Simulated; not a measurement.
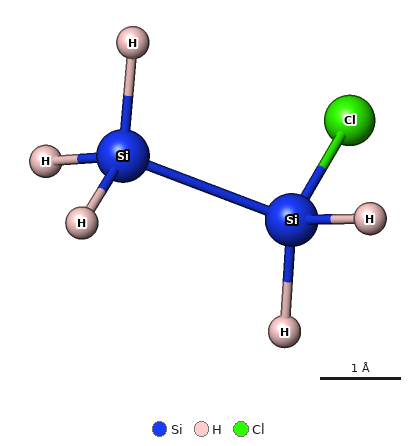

The starting structure (ball-and-stick view, seen at a tilt).

Nudged elastic band of Si$_{2}$H$_{5}$Cl

The run: nudged elastic band of Si$_{2}$H$_{5}$Cl. Method and program: RKS BLYP/def2-SVP.

It belongs to a series of runs on one base structure; here: band between the two ends.

Output
```
Engine: dft, aarch64-unknown-linux-gnu
Functional definition: BLYP
  parameter beta = 0.0042
  parameter a = 0.04918
  parameter b = 0.132
  parameter c = 0.2533
  parameter d = 0.349
  exchange = b88_x(beta = beta)
  correlation = lyp_c(a = a, b = b, c = c, d = d)
877 factors; their error is unknown
mean field evaluation 1: about -28349.5139 eV, gradient 1.6e1 eV
mean field evaluation 2: about -28350.2972 eV, gradient 9.6e0 eV
mean field evaluation 4: about -28350.6127 eV, gradient 7.3e-1 eV
mean field evaluation 8: about -28350.5363 eV, gradient 1.1e-1 eV
mean field evaluation 16: about -28350.5364 eV, gradient 8.7e-6 eV
mean field -28350.53635855 eV, -1041.8629944928 hartree, gradient 8.7e-6 eV, S^2 0.000000; 0 other end points of the search recorded, 0 dependent functions left out
the calculation of the forces begins
reference -28350.53670188 eV, -1041.8630071100 hartree; 25, 25 occupied and 54, 54 virtual orbitals, 877 factors
877 factors; their error is unknown
mean field evaluation 32: about -28349.0209 eV, gradient 1.7e-5 eV
mean field -28349.02088262 eV, -1041.8073017799 hartree, gradient 1.7e-5 eV, S^2 0.000000; 0 other end points of the search recorded, 0 dependent functions left out
[... from here on the field's lines of each further geometry are left out, up to the last ...]
NEB iter   1: max|band force component| = 2.812e1 eV/Å  barrier→ = 10.9323 eV  barrier← = 9.4168 eV  Δτ_max = 0.2000 Å  (198 SCF iters)
NEB iter   2: max|band force component| = 9.344e0 eV/Å  barrier→ = 5.3897 eV  barrier← = 3.8742 eV  Δτ_max = 0.1971 Å  (146 SCF iters)
NEB iter   3: max|band force component| = 5.605e0 eV/Å  barrier→ = 3.3965 eV  barrier← = 1.8810 eV  Δτ_max = 0.1977 Å  (131 SCF iters)
NEB iter   4: max|band force component| = 3.538e0 eV/Å  barrier→ = 2.8444 eV  barrier← = 1.3290 eV  Δτ_max = 0.1894 Å  (131 SCF iters)
NEB iter   5: max|band force component| = 2.728e0 eV/Å  barrier→ = 2.3108 eV  barrier← = 0.7953 eV  Δτ_max = 0.2000 Å  (135 SCF iters)
NEB iter   6: max|band force component| = 1.806e0 eV/Å  barrier→ = 1.9627 eV  barrier← = 0.4472 eV  Δτ_max = 0.2000 Å  (140 SCF iters)
NEB iter   7: max|band force component| = 1.787e0 eV/Å  barrier→ = 2.1122 eV  barrier← = 0.5967 eV  Δτ_max = 0.1001 Å  (137 SCF iters)
NEB iter   8: max|band force component| = 1.410e0 eV/Å  barrier→ = 2.1083 eV  barrier← = 0.5928 eV  Δτ_max = 0.1022 Å  (134 SCF iters)
NEB iter   9: max|band force component| = 1.291e0 eV/Å  barrier→ = 2.0422 eV  barrier← = 0.5267 eV  Δτ_max = 0.1034 Å  (131 SCF iters)
NEB iter  10: max|band force component| = 1.501e0 eV/Å  barrier→ = 1.9222 eV  barrier← = 0.4067 eV  Δτ_max = 0.0502 Å  (132 SCF iters)
NEB iter  11: max|band force component| = 7.078e-1 eV/Å  barrier→ = 1.8274 eV  barrier← = 0.3119 eV  Δτ_max = 0.1004 Å  (132 SCF iters)
NEB iter  12: max|band force component| = 3.039e-1 eV/Å  barrier→ = 1.7646 eV  barrier← = 0.2491 eV  CI = image 3  Δτ_max = 0.1975 Å  (134 SCF iters)
NEB iter  13: max|band force component| = 3.930e-1 eV/Å  barrier→ = 1.8805 eV  barrier← = 0.3650 eV  CI = image 3  Δτ_max = 0.1959 Å  (137 SCF iters)
NEB iter  14: max|band force component| = 5.711e-1 eV/Å  barrier→ = 2.0276 eV  barrier← = 0.5121 eV  CI = image 3  Δτ_max = 0.1024 Å  (137 SCF iters)
NEB iter  15: max|band force component| = 9.626e-1 eV/Å  barrier→ = 2.0321 eV  barrier← = 0.5166 eV  CI = image 3  Δτ_max = 0.0500 Å  (132 SCF iters)
NEB iter  16: max|band force component| = 4.591e-1 eV/Å  barrier→ = 1.9823 eV  barrier← = 0.4669 eV  CI = image 3  Δτ_max = 0.0869 Å  (136 SCF iters)
NEB iter  17: max|band force component| = 1.633e-1 eV/Å  barrier→ = 1.9606 eV  barrier← = 0.4451 eV  CI = image 3  Δτ_max = 0.1007 Å  (134 SCF iters)
NEB iter  18: max|band force component| = 1.293e-1 eV/Å  barrier→ = 1.9575 eV  barrier← = 0.4420 eV  CI = image 3  Δτ_max = 0.1007 Å  (131 SCF iters)
NEB iter  19: max|band force component| = 1.159e-1 eV/Å  barrier→ = 1.9571 eV  barrier← = 0.4417 eV  CI = image 3  Δτ_max = 0.1002 Å  (130 SCF iters)
NEB iter  20: max|band force component| = 1.517e-1 eV/Å  barrier→ = 1.9570 eV  barrier← = 0.4415 eV  CI = image 3  Δτ_max = 0.0502 Å  (120 SCF iters)
NEB iter  21: max|band force component| = 7.054e-2 eV/Å  barrier→ = 1.9566 eV  barrier← = 0.4411 eV  CI = image 3  Δτ_max = 0.1001 Å  (135 SCF iters)
NEB iter  22: max|band force component| = 2.907e-2 eV/Å  barrier→ = 1.9563 eV  barrier← = 0.4408 eV  CI = image 3  Δτ_max = 0.0130 Å  (137 SCF iters)
the calculation of the forces begins
reference -28349.00108634 eV, -1041.8065742800 hartree; 25, 25 occupied and 54, 54 virtual orbitals, 877 factors
877 factors; their error is unknown
mean field evaluation 960: about -28348.5803 eV, gradient 4.3e-5 eV
mean field -28348.58032359 eV, -1041.7911115339 hartree, gradient 1.4e-5 eV, S^2 0.000000; 1 other end points of the search recorded, 0 dependent functions left out
the calculation of the forces begins
reference -28348.58066291 eV, -1041.7911240040 hartree; 25, 25 occupied and 54, 54 virtual orbitals, 877 factors
NEB iter  23: max|band force component| = 2.907e-2 eV/Å  barrier→ = 1.9560 eV  barrier← = 0.4406 eV  CI = image 3  Δτ_max = 0.0000 Å  (155 SCF iters)
```

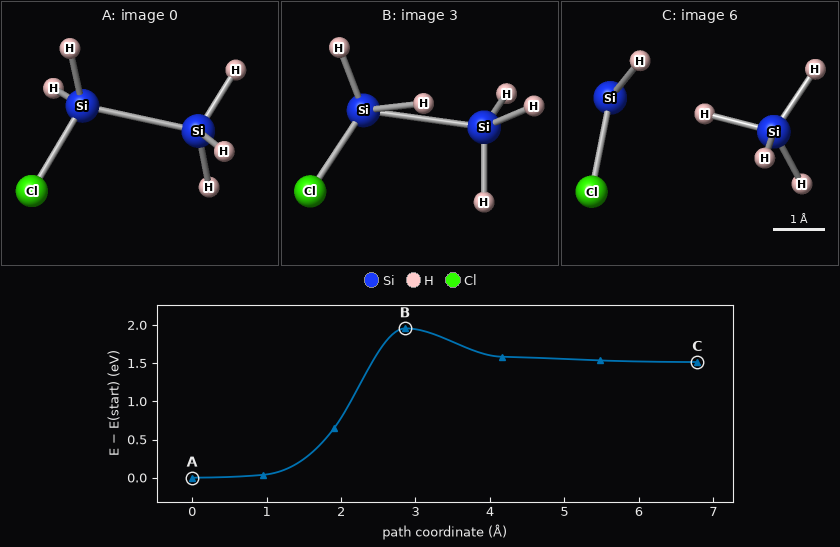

Images of the last band (counted from 0; ball-and-stick, seen at a tilt) above the energy along the path; the line is a cubic interpolation that uses the forces. The highest image is number 3, 1.956 eV above the start and 0.441 eV above the end (the climbing image); the end lies 1.515 eV above the start. The path is 6.78 Å long. The band converged in 23 iterations.

```
Total energy: -28348.58066291 eV, -1041.7911240040 hartree
Atom 0 at    -0.469244     0.114072     0.232968 Å, force     0.006392    -0.007305     0.008291 eV/Å
Atom 1 at     1.107423    -0.033524     2.074254 Å, force    -0.001944     0.000124     0.000539 eV/Å
Atom 2 at     0.326017    -0.692097     3.176848 Å, force    -0.000394    -0.001195    -0.003266 eV/Å
Atom 3 at     2.451769    -0.716398     2.072857 Å, force     0.000380     0.003069     0.001728 eV/Å
Atom 4 at     1.310333     1.432059     2.289116 Å, force     0.000129     0.000456     0.003502 eV/Å
Atom 5 at     1.167280    -0.339157     0.311615 Å, force    -0.003935    -0.002296    -0.007091 eV/Å
Atom 6 at    -0.200307     1.844290    -0.971217 Å, force     0.001559     0.008291    -0.006567 eV/Å
Atom 7 at    -0.486571    -1.062545    -0.715642 Å, force    -0.002188    -0.001144     0.002863 eV/Å
Dipole moment:     0.092184    -0.236831     0.267944 e Å
this run last wrote the band of iteration 23 to [file]; this run last wrote the band within `neb.f_tol` of iteration 22 to [file]
```

The last band as extended XYZ (Å, eV, eV/Å)
```
8
Properties=species:S:1:pos:R:3:forces:R:3 image=0 energy=-28350.53636
Si    0.3870    0.0082   -0.0643   -0.0013   0.0044   0.0020
Si    1.0190    0.0025    2.2168   -0.0041   0.0008  -0.0151
H    -0.1878   -0.2132    3.0812   -0.0028   0.0009   0.0032
H     2.0063   -1.1031    2.4646    0.0032  -0.0046   0.0089
H     1.6519    1.3157    2.5700    0.0050   0.0015   0.0035
H     1.5777    0.1829   -0.9610   -0.0043   0.0007  -0.0016
Cl   -0.9353    1.6179   -0.3919    0.0015  -0.0064   0.0010
H    -0.3122   -1.2642   -0.4446    0.0027   0.0026  -0.0020
8
Properties=species:S:1:pos:R:3:forces:R:3 image=1 energy=-28350.49894
Si    0.3245   -0.0122   -0.0456    0.0335  -0.0027  -0.0138
Si    1.0036    0.0087    2.2289    0.0043   0.0038  -0.0039
H    -0.0160   -0.5854    3.1559   -0.0321   0.0202  -0.0199
H     2.2715   -0.7925    2.3284   -0.0071  -0.0158   0.0319
H     1.2881    1.4236    2.6369    0.0120  -0.0004   0.0175
H     1.5582   -0.1597   -0.8835    0.0115   0.0091  -0.0780
Cl   -0.6126    1.8004   -0.5679   -0.0257  -0.0067   0.0287
H    -0.6106   -1.1362   -0.3823    0.0035  -0.0074   0.0375
8
Properties=species:S:1:pos:R:3:forces:R:3 image=2 energy=-28349.88473
Si    0.0412    0.0027    0.0711    0.8131  -0.1400  -0.2298
Si    0.9762   -0.0093    2.2297   -0.1929   0.0477   0.2298
H     0.2423   -0.6810    3.3370   -0.1327   0.0941   0.2855
H     2.3203   -0.6823    2.0790   -0.2329  -0.0072  -0.0125
H     1.2367    1.4498    2.4526   -0.0187   0.0344   0.2206
H     1.4596   -0.2888   -0.2477    0.4282   0.0150  -0.8909
Cl   -0.3949    1.8537   -0.8212   -0.2337   0.0035   0.1866
H    -0.6747   -1.0980   -0.6296   -0.4304  -0.0475   0.2107
8
Properties=species:S:1:pos:R:3:forces:R:3 image=3 energy=-28348.58032
Si   -0.4692    0.1141    0.2330    0.0064  -0.0073   0.0083
Si    1.1074   -0.0335    2.0743   -0.0019   0.0001   0.0005
H     0.3260   -0.6921    3.1768   -0.0004  -0.0012  -0.0033
H     2.4518   -0.7164    2.0729    0.0004   0.0031   0.0017
H     1.3103    1.4321    2.2891    0.0001   0.0005   0.0035
H     1.1673   -0.3392    0.3116   -0.0039  -0.0023  -0.0071
Cl   -0.2003    1.8443   -0.9712    0.0016   0.0083  -0.0066
H    -0.4866   -1.0625   -0.7156   -0.0022  -0.0011   0.0029
8
Properties=species:S:1:pos:R:3:forces:R:3 image=4 energy=-28348.95171
Si   -0.9962    0.3022   -0.2595   -0.0027   0.0128  -0.0221
Si    1.3478   -0.0748    2.2748    0.0058  -0.0053  -0.0012
H     0.4406   -0.6611    3.3087    0.0038   0.0003   0.0050
H     2.7036   -0.7093    2.3271    0.0017   0.0001  -0.0026
H     1.4448    1.4091    2.4201    0.0013   0.0012   0.0045
H     0.7525   -0.3817    0.9118   -0.0067   0.0038   0.0124
Cl    0.0559    1.6595   -1.5365   -0.0073  -0.0145   0.0087
H    -0.5424   -0.9971   -0.9755    0.0040   0.0016  -0.0047
8
Properties=species:S:1:pos:R:3:forces:R:3 image=5 energy=-28349.00073
Si   -0.8738    0.2609   -0.5902   -0.0126   0.0143  -0.0046
Si    1.1687    0.0164    2.3191    0.0104  -0.0009  -0.0087
H     0.5792   -0.4782    3.6034    0.0006  -0.0013  -0.0039
H     2.2660   -0.8824    1.8491   -0.0086  -0.0011  -0.0201
H     1.6423    1.4277    2.4502   -0.0010   0.0025   0.0030
H     0.0394    0.0200    1.2853   -0.0148   0.0223   0.0068
Cl    0.6984    1.3405   -1.5773   -0.0020  -0.0316   0.0321
H    -0.3136   -1.1582   -0.8687    0.0280  -0.0042  -0.0047
8
Properties=species:S:1:pos:R:3:forces:R:3 image=6 energy=-28349.02088
Si   -0.6909    0.3184   -0.5956    0.0218  -0.0055  -0.0105
Si    1.0659    0.1040    2.2282    0.0036   0.0035  -0.0049
H     0.3991   -0.7786    3.2356   -0.0010   0.0002  -0.0015
H     2.1346   -0.6140    1.4754   -0.0051   0.0044   0.0030
H     1.5868    1.3554    2.8626    0.0014  -0.0056  -0.0022
H    -0.0292    0.5898    1.2481   -0.0010  -0.0024   0.0034
Cl    1.1354    0.7560   -1.6448   -0.0174  -0.0028   0.0112
H    -0.3949   -1.1843   -0.3386   -0.0021   0.0082   0.0014
```

The run was set up as follows.

The input
```yaml
crystal:
  periodic: [false, false, false]
  atoms:
    - { symbol: Si, position_ang: [0.386996, 0.008226, -0.06431] }
    - { symbol: Si, position_ang: [1.019012, 0.00247, 2.216811] }
    - { symbol: H, position_ang: [-0.187833, -0.213248, 3.081211] }
    - { symbol: H, position_ang: [2.006318, -1.103126, 2.464554] }
    - { symbol: H, position_ang: [1.651894, 1.315727, 2.56998] }
    - { symbol: H, position_ang: [1.577746, 0.182945, -0.960979] }
    - { symbol: Cl, position_ang: [-0.935263, 1.617858, -0.391882] }
    - { symbol: H, position_ang: [-0.31217, -1.264153, -0.444586] }
basis:
  gaussian: { orbitals: def2-SVP }
hamiltonian:
  xc: blyp
neb:
  order_check: false
  images: 5
  f_tol: 0.03
  max_iterations: 60
  final_atoms:
    - { symbol: Si, position_ang: [-0.69093142, 0.31838227, -0.59564588] }
    - { symbol: Si, position_ang: [1.06590888, 0.1040138, 2.22821203] }
    - { symbol: H, position_ang: [0.39905182, -0.77858073, 3.23555478] }
    - { symbol: H, position_ang: [2.1345574, -0.6139876, 1.4753991] }
    - { symbol: H, position_ang: [1.58679414, 1.35538535, 2.86260183] }
    - { symbol: H, position_ang: [-0.02916666, 0.58981747, 1.24807447] }
    - { symbol: Cl, position_ang: [1.13540553, 0.75599926, -1.64482866] }
    - { symbol: H, position_ang: [-0.39491969, -1.18433082, -0.33856868] }
  initial_path:
    images:
      - { positions_ang: [[0.386996, 0.008226, -0.06431], [1.019012, 0.00247, 2.216811], [-0.187833, -0.213248, 3.081211], [2.006318, -1.103126, 2.464554], [1.651894, 1.315727, 2.56998], [1.577746, 0.182945, -0.960979], [-0.935263, 1.617858, -0.391882], [-0.31217, -1.264153, -0.444586]] }
      - { positions_ang: [[0.25986468, 0.00915384, -0.04423139], [1.11428536, -0.00168993, 2.15701345], [-0.12906531, -0.28393135, 2.8918473], [2.10888825, -1.05166562, 2.48267399], [1.63609281, 1.31943211, 2.56065367], [1.60651172, 0.12659633, -0.61755866], [-0.95613202, 1.66360831, -0.49395405], [-0.43374549, -1.23480468, -0.46564531]] }
      - { positions_ang: [[0.13273336, 0.01008167, -0.02415277], [1.20955871, -0.00584985, 2.09721589], [-0.07029761, -0.3546147, 2.7024836], [2.21145851, -1.00020524, 2.50079397], [1.62029161, 1.32313721, 2.55132735], [1.63527745, 0.07024766, -0.27413832], [-0.97700104, 1.70935861, -0.59602611], [-0.55532098, -1.20545637, -0.48670461]] }
      - { positions_ang: [[0.00560203, 0.01100951, -0.00407416], [1.30483207, -0.01000978, 2.03741834], [-0.01152992, -0.42529805, 2.51311991], [2.31402876, -0.94874486, 2.51891396], [1.60449042, 1.32684232, 2.54200102], [1.66404317, 0.01389899, 0.06928202], [-0.99787007, 1.75510892, -0.69809816], [-0.67689647, -1.17610805, -0.50776392]] }
      - { positions_ang: [[-0.22657578, 0.11346709, -0.20126473], [1.22519101, 0.02799808, 2.10101624], [0.12533066, -0.54305894, 2.75393153], [2.25420497, -0.8371591, 2.17107567], [1.59859166, 1.33635666, 2.64886796], [1.09963989, 0.20587182, 0.46221283], [-0.2867782, 1.42207237, -1.01367499], [-0.58290421, -1.17884898, -0.4513655]] }
      - { positions_ang: [[-0.4587536, 0.21592468, -0.39845531], [1.14554995, 0.06600594, 2.16461413], [0.26219124, -0.66081984, 2.99474316], [2.19438119, -0.72557335, 1.82323739], [1.5926929, 1.34587101, 2.75573489], [0.53523662, 0.39784464, 0.85514365], [0.42431366, 1.08903581, -1.32925182], [-0.48891195, -1.1815899, -0.39496709]] }
      - { positions_ang: [[-0.69093142, 0.31838227, -0.59564588], [1.06590888, 0.1040138, 2.22821203], [0.39905182, -0.77858073, 3.23555478], [2.1345574, -0.6139876, 1.4753991], [1.58679414, 1.35538535, 2.86260183], [-0.02916666, 0.58981747, 1.24807447], [1.13540553, 0.75599926, -1.64482866], [-0.39491969, -1.18433082, -0.33856868]] }
```

Command:
```bash
dft run input.yaml --threads 1 --pin off --max-ram 2048MiB --backend cpu --events-out ev --progress --plain --runs-dir out
```

Key numbers

- outcome: converged
- highest image above the start: 1.956 eV
- highest image above the end: 0.441 eV
- hardware: 1 thread of Arm Neoverse V2, 24 GiB of memory available, shared host
- wall time: 3.2 min
- peak memory: 0.15 GiB

Whether the highest image is a saddle point, and of what order, was not checked.
